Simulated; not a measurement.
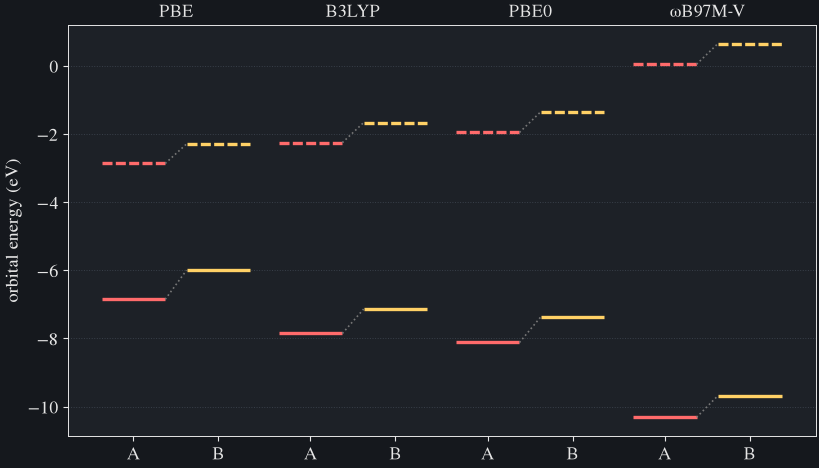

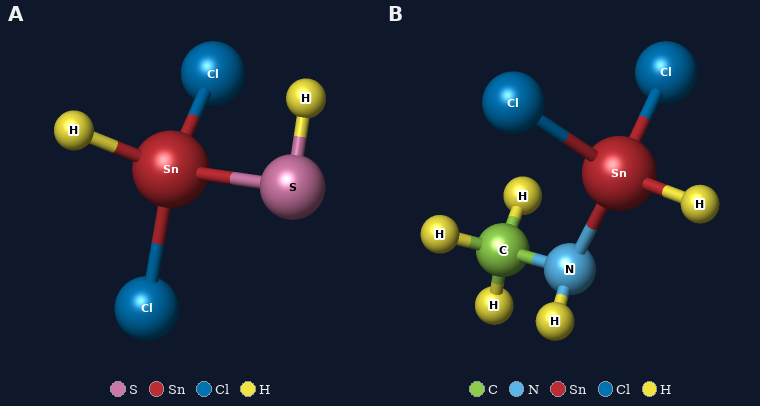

One change: A, SnH₂SCl₂ (SMILES [SH][SnH]([Cl])[Cl]), becomes B, CH₅Cl₂NSn (SMILES C[NH][SnH]([Cl])[Cl]). SH on Sn is replaced by CH₄N (bound through N). HOMO (solid) and LUMO (dashed) computed in def2-TZVPP at PBE0-D4/def2-TZVP geometries, both minima by their frequencies, gas phase. Empty levels above zero depend strongly on the basis.

Question: What does the change do to HOMO and LUMO?

Answer: PBE: the HOMO rises by 0.85 eV, the LUMO rises by 0.57 eV, and the separation goes from 3.99 to 3.71 eV. B3LYP: the HOMO rises by 0.71 eV, the LUMO rises by 0.59 eV, and the separation goes from 5.60 to 5.47 eV. PBE0: the HOMO rises by 0.75 eV, the LUMO rises by 0.61 eV, and the separation goes from 6.16 to 6.02 eV. ωB97M-V: the HOMO rises by 0.63 eV, the LUMO rises by 0.60 eV, and the separation goes from 10.36 to 10.33 eV.

Question: Do the functionals agree on the effect?

Answer: They agree on the direction for both levels; the HOMO shift lies between 0.63 and 0.85 eV and the LUMO shift between 0.57 and 0.61 eV, while the separations themselves differ by up to 6.6 eV between functionals.

Caveats: core potentials past krypton; spin-orbit coupling is left out, and with Sn it can shift these values; one conformer of each flexible molecule.
